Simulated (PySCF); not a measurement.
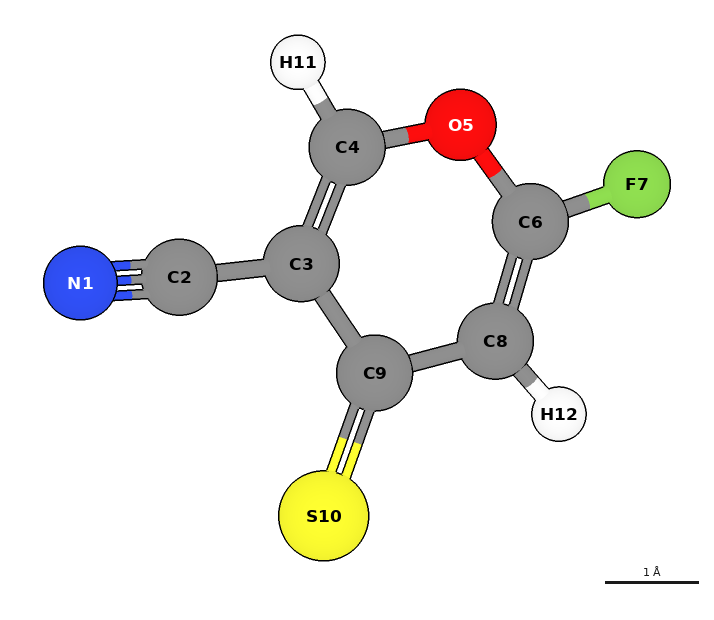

The view is orthographic, and the bar gives the scale. Computed geometry: PBE0-D3(BJ)/def2-SVP optimisation. No frequency run is at hand to confirm it as a minimum.

Write Cartesian coordinates in Å in the frame of the picture: x to the right, y up, z towards the viewer, origin at the mean of the atomic positions.

```xyz
12
C6H2FNOS
N   -3.25  -0.17   1.36
C   -2.19  -0.11   0.91
C   -0.87   0.04   0.36
C   -0.38   1.29   0.21
O    0.84   1.54  -0.29
C    1.60   0.49  -0.64
F    2.74   0.90  -1.10
C    1.22  -0.80  -0.54
C   -0.08  -1.14  -0.02
S   -0.63  -2.68   0.14
H   -0.91   2.21   0.47
H    1.90  -1.58  -0.86
```

The PBE0-D3(BJ)/def2-SVP geometry optimisation behind this (12 atoms in its input) took 88 s on one thread of Arm Neoverse V2, with a peak memory of 0.61 GiB. The host was shared with other jobs.
